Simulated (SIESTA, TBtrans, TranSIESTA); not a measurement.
## 7 atomic layers of InAs(001), As-terminated, between Mo(100) leads (relaxed at zero bias, lead layers held): electron transport

A study of how the conductance of 7 atomic layers of InAs(001), As-terminated, between Mo(100) leads (relaxed at zero bias, lead layers held) changes with the level of theory. The current runs along the third cell vector; the first and last atoms are layers of the leads.

Calculated with SIESTA 5.4.2, TranSIESTA 5.4.2 and TBtrans 5.4.2; PBE, numerical atomic orbitals (DZP), PseudoDojo norm-conserving files converted to PSML; other levels are named step by step, in the first sound run; inputs show where later runs differ.

**1. The starting structure**

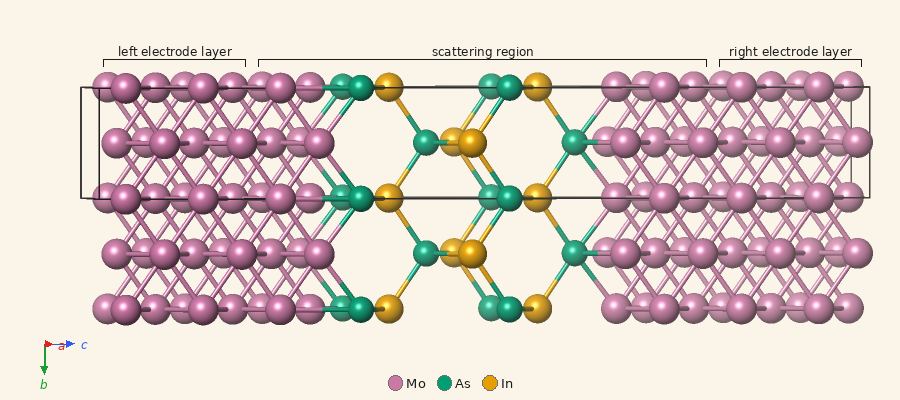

The cell as given, from the side, with the c axis across the page (molybdenum pink, arsenic teal, indium orange). 1×2×1 cells are drawn. Some periodic images of atoms are drawn too.

The cell holds 33 atoms: 26 Mo, 4 As and 3 In. Cell: a = 4.469 Å, b = 4.469 Å, c = 31.477 Å, α = 90.0°, β = 90.0°, γ = 90.0°. Regions: left electrode layer, 8 atoms (8 Mo); scattering region, 17 atoms (10 Mo, 4 As and 3 In); right electrode layer, 8 atoms (8 Mo). The structure's axis is c.

**2. Relaxation with the leads held**

The cell was put together by a script, and a conductance hangs on how the channel binds, so the channel relaxes first, in a cell of fixed length. The input lists the atoms that are held; the electrode layers are among them, since they must match the electrode run.

File RELAX.fdf:

```
SystemLabel RELAX
NumberOfAtoms 33
NumberOfSpecies 3
%block ChemicalSpeciesLabel
  1 42 Mo
  2 33 As
  3 49 In
%endblock ChemicalSpeciesLabel
LatticeConstant 1.0 Ang
%block LatticeVectors
  4.468915 0.000000 0.000000
  0.000000 4.468915 0.000000
  0.000000 0.000000 31.477315
%endblock LatticeVectors
AtomicCoordinatesFormat Ang
%block AtomicCoordinatesAndAtomicSpecies
  0.000000 0.000000 0.790000 1
  2.234457 2.234457 0.790000 1
  2.234457 0.000000 2.370000 1
  0.000000 2.234457 2.370000 1
  0.000000 0.000000 3.950000 1
  2.234457 2.234457 3.950000 1
  2.234457 0.000000 5.530000 1
  0.000000 2.234457 5.530000 1
  0.000000 0.000000 7.110000 1
  2.234457 2.234457 7.110000 1
  2.234457 0.000000 8.690000 1
  0.000000 2.234457 8.690000 1
  0.000000 0.000000 10.393907 2
  2.234457 0.000000 11.912157 3
  2.234457 2.234457 13.430407 2
  0.000000 2.234457 14.948657 3
  0.000000 0.000000 16.466907 2
  2.234457 0.000000 17.985157 3
  2.234457 2.234457 19.503407 2
  2.234457 0.000000 21.207315 1
  0.000000 2.234457 21.207315 1
  0.000000 0.000000 22.787315 1
  2.234457 2.234457 22.787315 1
  2.234457 0.000000 24.367315 1
  0.000000 2.234457 24.367315 1
  0.000000 0.000000 25.947315 1
  2.234457 2.234457 25.947315 1
  2.234457 0.000000 27.527315 1
  0.000000 2.234457 27.527315 1
  0.000000 0.000000 29.107315 1
  2.234457 2.234457 29.107315 1
  2.234457 0.000000 30.687315 1
  0.000000 2.234457 30.687315 1
%endblock AtomicCoordinatesAndAtomicSpecies
XC.Functional GGA
XC.Authors PBE
PAO.BasisSize DZP
PAO.EnergyShift 0.01 Ry
PAO.SplitNorm 0.15
Mesh.Cutoff 250 Ry
ElectronicTemperature 800 K
Spin non-polarized
MaxSCFIterations 70
SCF.MustConverge true
SCF.DM.Tolerance 0.001
SCF.H.Tolerance 0.01 eV
SCF.Mixer.Method Pulay
SCF.Mixer.Weight 0.05
SCF.Mixer.History 10
WriteMullikenPop 1
%block kgrid.MonkhorstPack
  4 0 0 0.0
  0 4 0 0.0
  0 0 1 0.0
%endblock kgrid.MonkhorstPack
Diag.ParallelOverK true
MD.TypeOfRun Broyden
MD.Steps 16
MD.MaxForceTol 0.08 eV/Ang
MD.MaxDispl 0.15 Ang
Geometry.Must.Converge false
WriteForces true
WriteMDXmol true
%block Geometry.Constraints
  atom [1 -- 8]
  atom [26 -- 33]
%endblock Geometry.Constraints
```

Run with:

```console
$ OMP_NUM_THREADS=1 mpirun -n 4 siesta RELAX.fdf > relax.out
```

The log of the run:

```text
[set-up: chosen lines alone; mixer, timer, moment and ruler lines and repeats of a warning are left out throughout]
                           *  WELCOME TO SIESTA  *
reinit: Reading from file RELAX.fdf
reinit: System Label: RELAX
Semicore shell(s) with  8 electrons included in the valence for Mo
Semicore shell(s) with 10 electrons included in the valence for As
Semicore shell(s) with 10 electrons included in the valence for In
%block PAO.Basis                 # Define Basis set
# WARNING: This information might be incomplete!
Mo                    5                    # Species label, number of l-shells
 n=4   0   1                         # n, l, Nzeta
   2.931
   1.000
 n=5   0   2                         # n, l, Nzeta
   7.780      5.825
   1.000      1.000
 n=4   1   1                         # n, l, Nzeta
   3.346
   1.000
 n=5   1   1                         # n, l, Nzeta
   7.780
   1.000
 n=4   2   2                         # n, l, Nzeta
   5.681      3.889
   1.000      1.000
As                    4                    # Species label, number of l-shells
 n=4   0   2                         # n, l, Nzeta
   4.878      3.442
   1.000      1.000
 n=4   1   2                         # n, l, Nzeta
   6.330      4.543
   1.000      1.000
 n=3   2   1                         # n, l, Nzeta
   2.547
   1.000
 n=4   2   1                         # n, l, Nzeta
   6.330
   1.000
In                    4                    # Species label, number of l-shells
 n=5   0   2                         # n, l, Nzeta
   6.130      4.466
   1.000      1.000
 n=5   1   2                         # n, l, Nzeta
   8.345      6.217
   1.000      1.000
 n=4   2   1                         # n, l, Nzeta
   3.597
   1.000
 n=5   2   1                         # n, l, Nzeta
   8.345
   1.000
%endblock PAO.Basis
siesta: System type = bulk
initatomlists: Number of atoms, orbitals, and projectors:     33   620   594
redata: Spin configuration                          = none
redata: Mesh Cutoff                                 =   250.0000 Ry
redata: Max. number of SCF Iter                     =       70
Total number of electrons:   463.000000
siesta: k-grid: Number of k-points = 11
  [ 1 -- 8 ]
  [ 26 -- 33 ]
                        Begin Broyden opt. move =      0
Attempting to read DM from file... Failed...
InitMesh: MESH = 48 x 48 x 300 = 691200
InitMesh: Mesh cutoff (required, used) =   250.000   251.044 Ry
[...]
iscf     Eharris(eV)        E_KS(eV)     FreeEng(eV)     dDmax    Ef(eV) dHmax(eV)
   scf:    1   -66188.807553   -66533.786603   -66534.048364  1.116618 -2.206206 50.647031
   scf:    2   -60314.912523   -64740.299673   -64740.730289  0.628778 -2.840878247.990400
   scf:    3   -66118.438701   -66602.116683   -66602.395676  0.729801 -2.576420 38.294616
   scf:    4   -66648.474313   -66630.975207   -66631.253176  0.080510 -2.629427 17.218454
   scf:    5   -66648.436256   -66642.049849   -66642.306984  0.099852 -2.766063  5.137264
   scf:    6   -66651.649471   -66649.062083   -66649.313020  0.181528 -3.036774 12.871765
   scf:    7   -66657.918155   -66655.646561   -66655.916616  0.178838 -3.329415  8.867611
   scf:    8   -66649.706295   -66657.792593   -66658.119327  0.097953 -3.453103  9.611887
   scf:    9   -66661.040741   -66659.992881   -66660.318789  0.015324 -3.477232  3.024063
   scf:   10   -66660.209729   -66660.295902   -66660.626486  0.013944 -3.510031  2.350515
   scf:   11   -66658.320632   -66659.761258   -66660.104664  0.023810 -3.543734  4.975789
   scf:   12   -66660.583265   -66660.380467   -66660.723284  0.008759 -3.554663  0.927305
[... 100 or more further cycles, with the geometry moves between them ...]
   scf:    1   -66650.855299   -66658.152858   -66658.447460  0.059360 -3.544336  9.177954
   scf:    2    89517.711421   -14728.326193   -14728.653693  2.631481 -2.292343**********
   scf:    3   -67071.184954   -66661.122213   -66661.394809  2.631342 -3.566838  2.284758
   scf:    4   -66659.123200   -66660.704396   -66660.980749  0.012390 -3.566607  4.317907
   scf:    5   -66661.108221   -66661.299094   -66661.573772  0.011673 -3.564582  0.875936
   scf:    6   -66661.321339   -66661.321282   -66661.596276  0.003265 -3.564902  0.166895
   scf:    7   -66661.322223   -66661.321945   -66661.597036  0.000597 -3.565228  0.107498
   scf:    8   -66661.321950   -66661.322239   -66661.597535  0.000876 -3.565263  0.079467
   scf:    9   -66661.322679   -66661.322496   -66661.597729  0.000319 -3.565145  0.031910
   scf:   10   -66661.322685   -66661.322611   -66661.597784  0.000181 -3.565013  0.012800
   scf:   11   -66661.322652   -66661.322633   -66661.597798  0.000192 -3.564985  0.011233
   scf:   12   -66661.322658   -66661.322648   -66661.597808  0.000267 -3.565007  0.002576
SCF Convergence by DM+H criterion
max |DM_out - DM_in|         :     0.0002669572
max |H_out - H_in|      (eV) :     0.0025760940
SCF cycle converged after 12 iterations
[...]
siesta: E_KS(eV) =           -66661.3226
[...]
Max    0.060723    constrained
[...]
outcoor: Relaxed atomic coordinates (Ang):
[...]
siesta: Final energy (eV):
siesta:  Band Struct. =  -12768.068742
siesta:       Kinetic =   27398.430923
siesta:       Hartree =   60399.681680
siesta:         Edftu =       0.000000
siesta:       Eso     =       0.000000
siesta:    Ext. field =       0.000000
siesta:         Exch. =  -10711.140212
siesta:         Corr. =    -790.092996
siesta:     Bulk bias =       0.000000
siesta:   Exch.-corr. =  -11501.233208
siesta:  Ion-electron = -150724.921760
siesta:       Ion-ion =    7766.719717
siesta:       Ekinion =       0.000000
siesta: D3 dispersion =       0.000000
siesta:         Total =  -66661.322648
siesta:         Fermi =      -3.565007
[...]
WARNING: BASIS_ENTHALPY and BASIS_HARRIS_ENTHALPY files are deprecated. They will be removed in future releases.
[...]
Job completed
Job completed
```

It took 12 min on 4 MPI ranks of Arm Neoverse V1, shared host; peak memory 1.6 GiB.

The steps of the relaxation:

```tsv
step	energy less that of the first step (eV)
1	0.0000
2	-0.2003
3	-0.6969
4	-0.7473
5	-0.7934
6	-0.8499
7	-0.8651
8	-0.8879
```

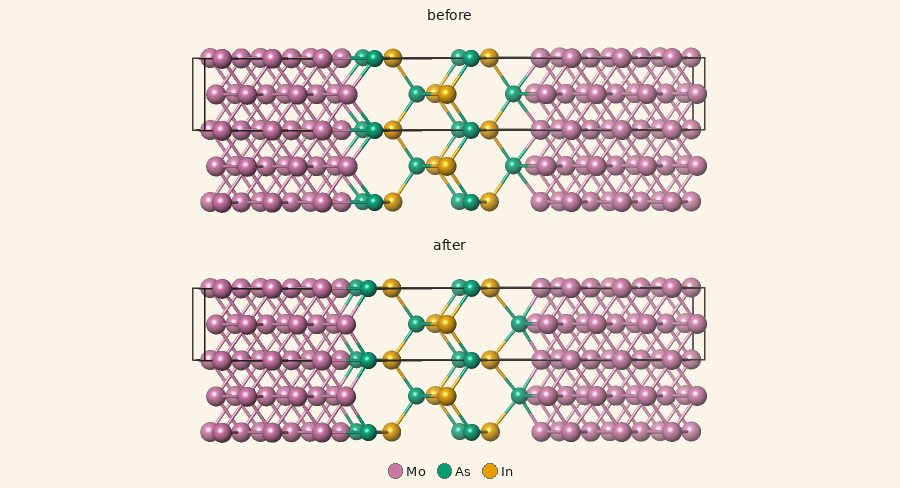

The structure before and after the relaxation, drawn at the same scale.

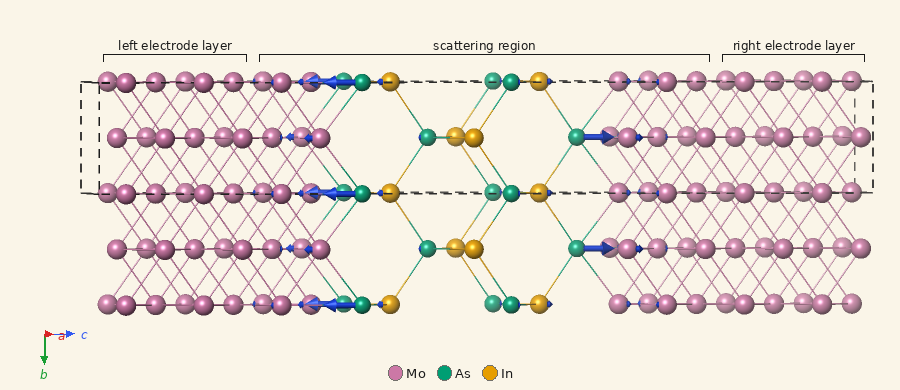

Displacements in the relaxation, exaggerated; the longest in the cell stands for 0.39 Å. 1×2×1 cells are drawn. Some periodic images of atoms are drawn too.

The atoms that moved most (Å):

```tsv
atom	dx	dy	dz	length
As13	0.000	0.000	-0.391	0.391
As19	0.000	0.000	0.377	0.377
Mo12	0.000	0.000	-0.101	0.101
Mo21	0.000	0.000	0.092	0.092
In14	0.000	0.000	-0.071	0.071
In18	0.000	0.000	0.066	0.066
Mo11	0.000	0.000	-0.066	0.066
Mo20	0.000	0.000	0.055	0.055
```

The relaxed structure:

```cif
data_structure
_symmetry_space_group_name_H-M 'P 1'
_symmetry_Int_Tables_number 1
_cell_length_a 4.4689
_cell_length_b 4.4689
_cell_length_c 31.4773
_cell_angle_alpha 90.000
_cell_angle_beta 90.000
_cell_angle_gamma 90.000
_cell_volume 628.64
loop_
_atom_site_label
_atom_site_type_symbol
_atom_site_fract_x
_atom_site_fract_y
_atom_site_fract_z
_atom_site_occupancy
Mo1 Mo 0.00000 0.00000 0.02510 1
Mo2 Mo 0.50000 0.50000 0.02510 1
Mo3 Mo 0.50000 0.00000 0.07529 1
Mo4 Mo 0.00000 0.50000 0.07529 1
Mo5 Mo 0.00000 0.00000 0.12549 1
Mo6 Mo 0.50000 0.50000 0.12549 1
Mo7 Mo 0.50000 0.00000 0.17568 1
Mo8 Mo 0.00000 0.50000 0.17568 1
Mo9 Mo 0.00000 0.00000 0.22485 1
Mo10 Mo 0.50000 0.50000 0.22680 1
Mo11 Mo 0.50000 0.00000 0.27398 1
Mo12 Mo 0.00000 0.50000 0.27287 1
As13 As 0.00000 0.00000 0.31778 1
In14 In 0.50000 0.00000 0.37617 1
As15 As 0.50000 0.50000 0.42579 1
In16 In 0.00000 0.50000 0.47489 1
As17 As 0.00000 0.00000 0.52396 1
In18 In 0.50000 0.00000 0.57347 1
As19 As 0.50000 0.50000 0.63157 1
Mo20 Mo 0.50000 0.00000 0.67548 1
Mo21 Mo 0.00000 0.50000 0.67664 1
Mo22 Mo 0.00000 0.00000 0.72283 1
Mo23 Mo 0.50000 0.50000 0.72484 1
Mo24 Mo 0.50000 0.00000 0.77428 1
Mo25 Mo 0.00000 0.50000 0.77411 1
Mo26 Mo 0.00000 0.00000 0.82432 1
Mo27 Mo 0.50000 0.50000 0.82432 1
Mo28 Mo 0.50000 0.00000 0.87451 1
Mo29 Mo 0.00000 0.50000 0.87451 1
Mo30 Mo 0.00000 0.00000 0.92471 1
Mo31 Mo 0.50000 0.50000 0.92471 1
Mo32 Mo 0.50000 0.00000 0.97490 1
Mo33 Mo 0.00000 0.50000 0.97490 1
```

Numbers from this step:

```
free energy                            : -66661.5978 eV
Fermi energy                           : -3.565 eV
orbitals                               : 620
largest force component on a free atom : 0.06072 eV/Å
geometry steps                         : 9
```

The path lists 8 of the run's 9 geometries; the energy of the last one is missing from the table. From the first geometry to the last the energy changes by -0.898 eV.

**3. Bulk run of the lead**

This step: PBE, numerical atomic orbitals (DZP), PseudoDojo norm-conserving files converted to PSML; periodic bulk run (SIESTA 5.4.2).

System of this step: principal layer of the lead. The structure is cubic, space group Im-3m (No. 229). The conventional cell has a = 3.160 Å, b = 3.160 Å, c = 3.160 Å, α = 90.00°, β = 90.00°, γ = 90.00°. Nearest to Mo lie 8 Mo at 2.74 Å.

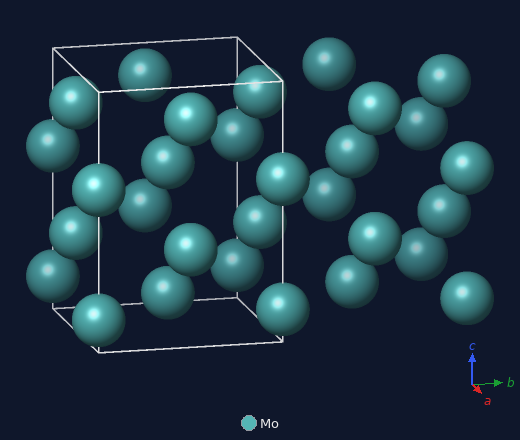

The cell of this step (molybdenum teal). 1×2×1 cells are drawn. Some periodic images of atoms are drawn too.

First the electrode alone: a periodic run of one principal layer, saved for the self-energies. Its Fermi level is the reference for all that follows.

File ELEC.fdf:

```
SystemLabel ELEC
NumberOfAtoms 8
NumberOfSpecies 3
%block ChemicalSpeciesLabel
  1 42 Mo
  2 33 As
  3 49 In
%endblock ChemicalSpeciesLabel
LatticeConstant 1.0 Ang
%block LatticeVectors
  4.468915 0.000000 0.000000
  0.000000 4.468915 0.000000
  0.000000 0.000000 6.320000
%endblock LatticeVectors
AtomicCoordinatesFormat Ang
%block AtomicCoordinatesAndAtomicSpecies
  0.000000 0.000000 0.790000 1
  2.234457 2.234457 0.790000 1
  2.234457 0.000000 2.370000 1
  0.000000 2.234457 2.370000 1
  0.000000 0.000000 3.950000 1
  2.234457 2.234457 3.950000 1
  2.234457 0.000000 5.530000 1
  0.000000 2.234457 5.530000 1
%endblock AtomicCoordinatesAndAtomicSpecies
XC.Functional GGA
XC.Authors PBE
PAO.BasisSize DZP
PAO.EnergyShift 0.01 Ry
PAO.SplitNorm 0.15
Mesh.Cutoff 300 Ry
ElectronicTemperature 300 K
Spin non-polarized
MaxSCFIterations 200
SCF.MustConverge true
SCF.DM.Tolerance 0.0001
SCF.H.Tolerance 0.001 eV
SCF.Mixer.Method Pulay
SCF.Mixer.Weight 0.05
SCF.Mixer.History 10
WriteMullikenPop 1
%block kgrid.MonkhorstPack
  6 0 0 0.0
  0 6 0 0.0
  0 0 16 0.0
%endblock kgrid.MonkhorstPack
Diag.ParallelOverK true
TS.HS.Save true
TS.DE.Save true
```

Run with:

```console
$ OMP_NUM_THREADS=1 mpirun -n 4 siesta ELEC.fdf > dzp.lead.out
```

The log of the run:

```text
[set-up: chosen lines alone; mixer, timer, moment and ruler lines and repeats of a warning are left out throughout]
                           *  WELCOME TO SIESTA  *
reinit: Reading from file ELEC.fdf
reinit: System Label: ELEC
Semicore shell(s) with  8 electrons included in the valence for Mo
Semicore shell(s) with 10 electrons included in the valence for As
Semicore shell(s) with 10 electrons included in the valence for In
%block PAO.Basis                 # Define Basis set
# WARNING: This information might be incomplete!
Mo                    5                    # Species label, number of l-shells
 n=4   0   1                         # n, l, Nzeta
   2.931
   1.000
 n=5   0   2                         # n, l, Nzeta
   7.780      5.825
   1.000      1.000
 n=4   1   1                         # n, l, Nzeta
   3.346
   1.000
 n=5   1   1                         # n, l, Nzeta
   7.780
   1.000
 n=4   2   2                         # n, l, Nzeta
   5.681      3.889
   1.000      1.000
As                    4                    # Species label, number of l-shells
 n=4   0   2                         # n, l, Nzeta
   4.878      3.442
   1.000      1.000
 n=4   1   2                         # n, l, Nzeta
   6.330      4.543
   1.000      1.000
 n=3   2   1                         # n, l, Nzeta
   2.547
   1.000
 n=4   2   1                         # n, l, Nzeta
   6.330
   1.000
In                    4                    # Species label, number of l-shells
 n=5   0   2                         # n, l, Nzeta
   6.130      4.466
   1.000      1.000
 n=5   1   2                         # n, l, Nzeta
   8.345      6.217
   1.000      1.000
 n=4   2   1                         # n, l, Nzeta
   3.597
   1.000
 n=5   2   1                         # n, l, Nzeta
   8.345
   1.000
%endblock PAO.Basis
siesta: System type = bulk
initatomlists: Number of atoms, orbitals, and projectors:      8   152   144
redata: Spin configuration                          = none
redata: Mesh Cutoff                                 =   300.0000 Ry
redata: Max. number of SCF Iter                     =      200
Total number of electrons:   112.000000
siesta: k-grid: Number of k-points = 312
Attempting to read DM from file... Failed...
InitMesh: MESH = 48 x 48 x 72 = 165888
InitMesh: Mesh cutoff (required, used) =   300.000   318.846 Ry
[...]
iscf     Eharris(eV)        E_KS(eV)     FreeEng(eV)     dDmax    Ef(eV) dHmax(eV)
   scf:    1   -15228.026392   -15282.080019   -15282.086068  0.473146 -1.941998  6.671241
   scf:    2   -15285.446603   -15283.779786   -15283.787186  0.041579 -2.069887  6.099442
   scf:    3   -15297.134639   -15292.533700   -15292.544712  0.371680 -3.377809  0.167185
   scf:    4   -15292.480397   -15292.524088   -15292.534600  0.028680 -3.270029  0.376602
   scf:    5   -15292.563736   -15292.546920   -15292.557836  0.012454 -3.362046  0.092857
   scf:    6   -15292.549168   -15292.548451   -15292.559475  0.004490 -3.390117  0.005574
   scf:    7   -15292.548478   -15292.548469   -15292.559480  0.000588 -3.388213  0.004340
   scf:    8   -15292.548470   -15292.548470   -15292.559481  0.000041 -3.388457  0.003493
   scf:    9   -15292.548469   -15292.548469   -15292.559481  0.000014 -3.388521  0.003238
mix: Pulay -- inversion failed, > SVD [rank/size] 3 / 8
   scf:   10   -15292.548465   -15292.548468   -15292.559484  0.000174 -3.389556  0.000514
   scf:   11   -15292.548468   -15292.548468   -15292.559484  0.000011 -3.389479  0.000284
SCF Convergence by DM+H criterion
max |DM_out - DM_in|         :     0.0000109131
max |H_out - H_in|      (eV) :     0.0002837423
SCF cycle converged after 11 iterations
[...]
siesta: E_KS(eV) =           -15292.5485
[...]
Max    0.000007    constrained
[...]
siesta: Final energy (eV):
siesta:  Band Struct. =   -3197.837389
siesta:       Kinetic =    4821.119728
siesta:       Hartree =    1931.747087
siesta:         Edftu =       0.000000
siesta:       Eso     =       0.000000
siesta:    Ext. field =       0.000000
siesta:         Exch. =   -2067.482586
siesta:         Corr. =    -172.708916
siesta:     Bulk bias =       0.000000
siesta:   Exch.-corr. =   -2240.191502
siesta:  Ion-electron =   -9558.795292
siesta:       Ion-ion =  -10246.428489
siesta:       Ekinion =       0.000000
siesta: D3 dispersion =       0.000000
siesta:         Total =  -15292.548468
siesta:         Fermi =      -3.389479
[...]
WARNING: BASIS_ENTHALPY and BASIS_HARRIS_ENTHALPY files are deprecated. They will be removed in future releases.
[...]
Mulliken Atomic Populations:
Atom #   charge [q] valence [e]  Species
     1     0.000001   13.999999  Mo
     2    -0.000001   14.000001  Mo
     3     0.000000   14.000000  Mo
     4     0.000000   14.000000  Mo
     5     0.000001   13.999999  Mo
     6    -0.000001   14.000001  Mo
     7     0.000000   14.000000  Mo
     8     0.000000   14.000000  Mo
--------------------
 Total     0.000000
[...]
Job completed
Job completed
```

It took 35 s on 4 MPI ranks; peak memory 0.93 GiB.

Numbers from this step:

```
free energy                                    : -15292.5595 eV
Fermi energy                                   : -3.389 eV
orbitals                                       : 152
largest coupling past the next principal layer : 4.31e-7 eV
```

SIESTA lists orbital radii in bohr. The longest on the lead's atoms, 7.78 bohr, is 4.12 Å, so two such orbitals overlap up to 8.23 Å; the nearest atoms of layers two apart are 8.21 Å apart. The projectors of the pseudopotentials let the Hamiltonian reach a little farther than the overlap.

The open system couples each principal layer to its neighbours alone. The stored Hamiltonian's elements past the next layer are 4.3e-7 eV at most, small enough to leave out.

[end of part 1 of 4]

[Logs are printed without paths, hosts, clocks, repeated set-up lines and the standing remarks that a program may print on its own settings, such as how far it seeks lower states.]

[Hosts, paths, dates, database ids (printed as entryN), source tags and the programs' standing remarks are cut or masked in the printed files.]

[The hand estimate by Mott's formula is printed only where it lies within 25 % of the full integral.]
